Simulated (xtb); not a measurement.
Energy and gradient calculation, with input and output: CH₄ClFGaN

CH₄ClFGaN, SMILES C[NH][Ga]([F])[Cl], computed with GFN1-xTB (xtb 6.7.1).

The geometry comes from this level: GFN2-xTB.

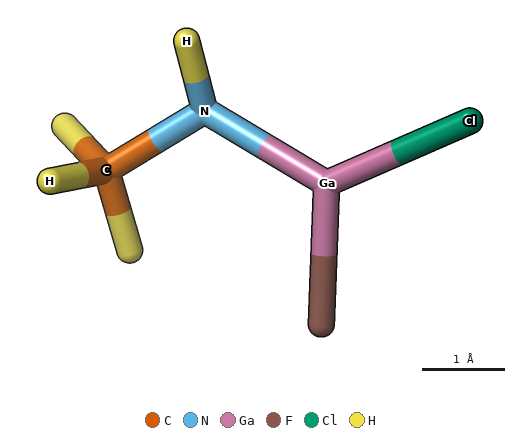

**Figure 1.** The input geometry (stick view, seen at a tilt). Sticks mark near contacts. Bond lengths as drawn: Cl–Ga 2.08 Å, C–H 1.09 Å, C–N 1.46 Å, F–Ga 1.76 Å, Ga–N 1.86 Å and H–N 1.02 Å.

### Input (mol.coord)
```
$coord
     -1.029919635182     -2.018133014794      1.079147000729  c
     -0.306626960982      0.651161828024      1.135876578990  n
      1.149388120781      2.182690365727     -1.679569682306  ga
      0.704924536269      0.391778020157     -4.455388386769  f
      2.717898598743      5.767614207709     -2.043814392828  cl
     -2.642233964713     -2.295507015367      2.338630565531  h
      0.495146039174     -3.288898244560      1.657686653783  h
     -1.607892370399     -2.507931129036     -0.838131330794  h
      0.519315636308      1.117224982140      2.805581890926  h
$end
```

Launched with:
```bash
xtb mol.coord --gfn1 --json --grad > out.txt 2> xtb.err
```

### What the program printed
```
* xtb version 6.7.1
   ID    Z sym.   atoms
    1    6 c      1
    2    7 n      2
    3   31 ga     3
    4    9 f      4
    5   17 cl     5
    6    1 h      6-9

           -------------------------------------------------
          |                Calculation Setup                |
           -------------------------------------------------

          program call               : xtb mol.coord --gfn1 --json --grad
          coordinate file            : mol.coord
          omp threads                :                     1

########################################################################
[WARNING] Please study the warnings concerning your input carefully
-1- prog_main_parseArguments: The use of '--gfn1' is discouraged, please use '--gfn 1' next time
########################################################################

           -------------------------------------------------
          |                 G F N 1 - x T B                 |
           -------------------------------------------------

      * Hamiltonian:
        H0-scaling (s, p, d)           1.850000    2.250000    2.000000
        zeta-weighting                 0.000000
      * Dispersion:
        s8                             2.400000
        a1                             0.630000
        a2                             5.000000
        s9                             0.000000
      * Repulsion:
        kExp                           1.500000
        rExp                           1.000000
      * Coulomb:
        alpha                          2.000000
        third order                    atomic
        anisotropic                    false
      * Halogen bond correction:
        rad-scale                      1.300000
        damping                        0.440000

          ...................................................
          :                      SETUP                      :
          :.................................................:
          :  # basis functions                  40          :
          :  # atomic orbitals                  38          :
          :  # shells                           20          :
          :  # electrons                        30          :
          :  # halogen bonds                     1          :
          :  max. iterations                   250          :
          :  Hamiltonian                  GFN1-xTB          :
          :  restarted?                      false          :
          :  GBSA solvation                  false          :
          :  PC potential                    false          :
          :  electronic temp.          300.0000000     K    :
          :  accuracy                    1.0000000          :
          :  -> integral cutoff          0.2500000E+02      :
          :  -> integral neglect         0.1000000E-07      :
          :  -> SCF convergence          0.1000000E-05 Eh   :
          :  -> wf. convergence          0.2000000E-04 e    :
          :  Broyden damping             0.4000000          :
          :  net charge                          0          :
          :  unpaired electrons                  0          :
          ...................................................

 iter      E             dE          RMSdq      gap      omega  full diag
   1    -18.3561436 -0.183561E+02  0.630E+00    3.93       0.0  T
   2    -18.3699237 -0.137801E-01  0.397E+00    4.41       1.0  T
   3    -18.3662228  0.370088E-02  0.713E-01    3.82       1.0  T
   4    -18.3715113 -0.528854E-02  0.186E-01    4.17       1.0  T
   5    -18.3716586 -0.147257E-03  0.190E-02    4.15       1.8  T
   6    -18.3716614 -0.285208E-05  0.905E-03    4.15       3.7  T
   7    -18.3716619 -0.425137E-06  0.108E-03    4.15      31.0  T
   8    -18.3716619 -0.140163E-08  0.541E-04    4.15      61.6  T
   9    -18.3716619 -0.136239E-08  0.923E-05    4.15     361.3  T
  10    -18.3716619 -0.213305E-10  0.127E-05    4.15    2632.8  T

   *** convergence criteria satisfied after 10 iterations ***

         #    Occupation            Energy/Eh            Energy/eV
      -------------------------------------------------------------
         1        2.0000           -0.9183362             -24.9892
       ...           ...                  ...                  ...
         9        2.0000           -0.4892154             -13.3122
        10        2.0000           -0.4882601             -13.2862
        11        2.0000           -0.4855685             -13.2130
        12        2.0000           -0.4784876             -13.0203
        13        2.0000           -0.4710776             -12.8187
        14        2.0000           -0.4552369             -12.3876
        15        2.0000           -0.3940814             -10.7235 (HOMO)
        16                         -0.2414814              -6.5710 (LUMO)
        17                         -0.1399247              -3.8075
        18                         -0.1372844              -3.7357
        19                         -0.1099497              -2.9919
        20                         -0.0902132              -2.4548
       ...                                ...                  ...
        38                          0.6808910              18.5280
      -------------------------------------------------------------
                  HL-Gap            0.1526000 Eh            4.1525 eV
             Fermi-level           -0.3177814 Eh           -8.6473 eV

 SCC (total)                   0 d,  0 h,  0 min,  0.008 sec
 SCC setup                      ...        0 min,  0.000 sec (  1.075%)
 Dispersion                     ...        0 min,  0.000 sec (  0.434%)
 classical contributions        ...        0 min,  0.000 sec (  0.219%)
 integral evaluation            ...        0 min,  0.002 sec ( 24.053%)
 iterations                     ...        0 min,  0.003 sec ( 31.649%)
 molecular gradient             ...        0 min,  0.003 sec ( 41.420%)
 printout                       ...        0 min,  0.000 sec (  1.051%)

         :::::::::::::::::::::::::::::::::::::::::::::::::::::
         ::                     SUMMARY                     ::
         :::::::::::::::::::::::::::::::::::::::::::::::::::::
         :: total energy             -18.276508909163 Eh    ::
         :: gradient norm              0.031509209113 Eh/a0 ::
         :: HOMO-LUMO gap              4.152456687249 eV    ::
         ::.................................................::
         :: SCC energy               -18.371661874914 Eh    ::
         :: -> electrostatic           0.051000346569 Eh    ::
         :: repulsion energy           0.097802496085 Eh    ::
         :: dispersion energy         -0.002649530334 Eh    ::
         :: halogen bond corr.         0.000000000000 Eh    ::
         :: add. restraining           0.000000000000 Eh    ::
         :: total charge              -0.000000000000 e     ::
         :::::::::::::::::::::::::::::::::::::::::::::::::::::

           -------------------------------------------------
          |                Property Printout                |
           -------------------------------------------------

    * Orbital Energies and Occupations

         #    Occupation            Energy/Eh            Energy/eV
      -------------------------------------------------------------
         1        2.0000           -0.9183362             -24.9892
       ...           ...                  ...                  ...
         3        2.0000           -0.7374093             -20.0659
         4        2.0000           -0.6235366             -16.9673
         5        2.0000           -0.5631509             -15.3241
         6        2.0000           -0.5436186             -14.7926
         7        2.0000           -0.5309946             -14.4491
         8        2.0000           -0.5087543             -13.8439
         9        2.0000           -0.4892154             -13.3122
        10        2.0000           -0.4882601             -13.2862
        11        2.0000           -0.4855685             -13.2130
        12        2.0000           -0.4784876             -13.0203
        13        2.0000           -0.4710776             -12.8187
        14        2.0000           -0.4552369             -12.3876
        15        2.0000           -0.3940814             -10.7235 (HOMO)
        16                         -0.2414814              -6.5710 (LUMO)
        17                         -0.1399247              -3.8075
        18                         -0.1372844              -3.7357
        19                         -0.1099497              -2.9919
        20                         -0.0902132              -2.4548
        21                         -0.0780467              -2.1238
        22                         -0.0656789              -1.7872
        23                         -0.0568320              -1.5465
        24                         -0.0501993              -1.3660
        25                         -0.0412911              -1.1236
        26                         -0.0344746              -0.9381
       ...                                ...                  ...
        38                          0.6808910              18.5280
      -------------------------------------------------------------
                  HL-Gap            0.1526000 Eh            4.1525 eV
             Fermi-level           -0.3177814 Eh           -8.6473 eV

  Mulliken/CM5 charges         n(s)   n(p)   n(d)
     1c     0.07461 -0.01621   0.980  2.946  0.000
     2n    -0.44738 -0.78885   1.469  3.978  0.000
     3ga    0.57263  0.63494   1.053  0.956  0.418
     4f    -0.36584 -0.38025   1.795  5.571  0.000
     5cl   -0.11219 -0.10155   1.889  5.228 -0.005
     6h     0.01785  0.07829   0.982  0.000  0.000
     7h     0.01537  0.07434   0.985  0.000  0.000
     8h     0.04579  0.10892   0.954  0.000  0.000
     9h     0.19916  0.39037   0.801  0.000  0.000

Wiberg/Mayer (AO) data.
largest (>0.10) Wiberg bond orders for each atom

 ---------------------------------------------------------------------------
     #   Z sym  total        # sym  WBO       # sym  WBO       # sym  WBO
 ---------------------------------------------------------------------------
     1   6 c    3.977 --     6 h    0.983     7 h    0.980     2 n    0.973
                             8 h    0.973
     2   7 n    3.141 --     3 ga   1.042     1 c    0.973     9 h    0.923
                             5 cl   0.102
     3  31 ga   3.368 --     5 cl   1.260     2 n    1.042     4 f    0.956
     4   9 f    1.104 --     3 ga   0.956
     5  17 cl   1.439 --     3 ga   1.260     2 n    0.102
     6   1 h    1.012 --     1 c    0.983
     7   1 h    1.007 --     1 c    0.980
     8   1 h    1.006 --     1 c    0.973
     9   1 h    0.967 --     2 n    0.923
 ---------------------------------------------------------------------------

Topologies differ in total number of bonds
Writing topology from bond orders to xtbtopo.mol

 dipole moment from electron density (au)
     X       Y       Z
   0.2231  -0.3557   1.3817  total (Debye):    3.670

           -------------------------------------------------
          | TOTAL ENERGY              -18.276508909163 Eh   |
          | GRADIENT NORM               0.031509209113 Eh/α |
          | HOMO-LUMO GAP               4.152456687249 eV   |
           -------------------------------------------------

------------------------------------------------------------------------
------------------------------------------------------------------------
 total:
 *  cpu-time:     0 d,  0 h,  0 min,  0.014 sec
 * ratio c/w:     1.000 speedup
 SCF:
 *  cpu-time:     0 d,  0 h,  0 min,  0.008 sec
 * ratio c/w:     1.000 speedup
```

### Standard error
```
normal termination of xtb
```

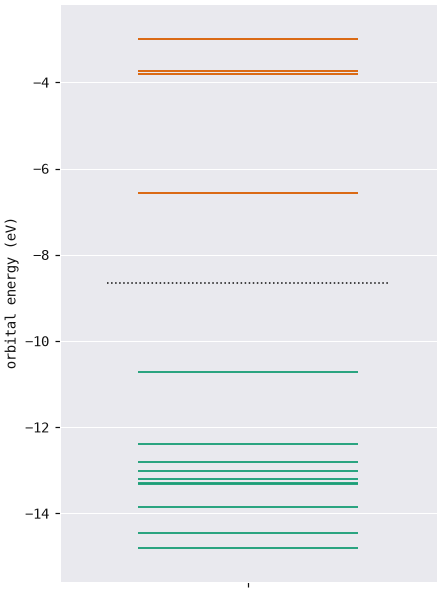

**Figure 2.** Orbital energies near the frontier; the dotted line parts filled from empty levels, and levels within 0.02 eV of each other stand side by side. Highest filled −10.72 eV, lowest empty −6.57 eV, 4.15 eV apart.

### Key numbers

- outcome: converged
- electrons treated: 30
- total energy: −18.276509 hartree
- dispersion energy: −0.002650 hartree
- basis functions: 40
- largest force: 1.184 eV/Å
- HOMO: −10.72 eV
- LUMO: −6.57 eV
- dipole moment: 3.67 D
- hardware: 1 thread of Intel Xeon (Sapphire Rapids), 192 GiB of memory available, shared host
- peak memory: 0.068 GiB
